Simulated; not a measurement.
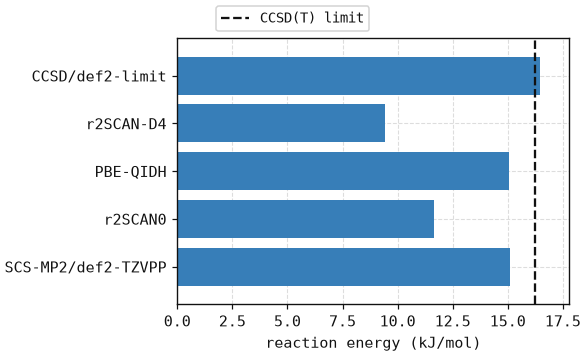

Electronic reaction energy of CH₅BClN (NCBCl) + H₂O (O) → CH₄BClO (OCBCl) + NH₃ (N) (SMILES in brackets) at several levels (functionals in def2-TZVPP unless a basis is named), isolated molecules at PBE0-D4 triple-zeta geometries, minima by their frequencies, no zero-point or thermal terms. The line is frozen-core CCSD(T) at the basis limit (MP2 extrapolated from triple and quadruple zeta, plus CCSD(T) less MP2 in a smaller set). PBE-QIDH holds a correlation term that converges slowly with the basis, so part of the distance to the limit is basis error. No dispersion term is added to PBE-QIDH and r2SCAN0. The distance of SCS-MP2/def2-TZVPP to the limit includes basis error.

Q: What range do the values span, the line included?

A: From 9.4 kJ/mol (r2SCAN-D4) to 16.5 kJ/mol (CCSD/def2-limit).

Q: Which level comes closest to the line (CCSD(T) limit), and which misses most?

A: Closest CCSD/def2-limit (16.5 kJ/mol), against 16.3 kJ/mol; farthest r2SCAN-D4 (9.4 kJ/mol).

Known limits of this run: one conformer of each flexible molecule.
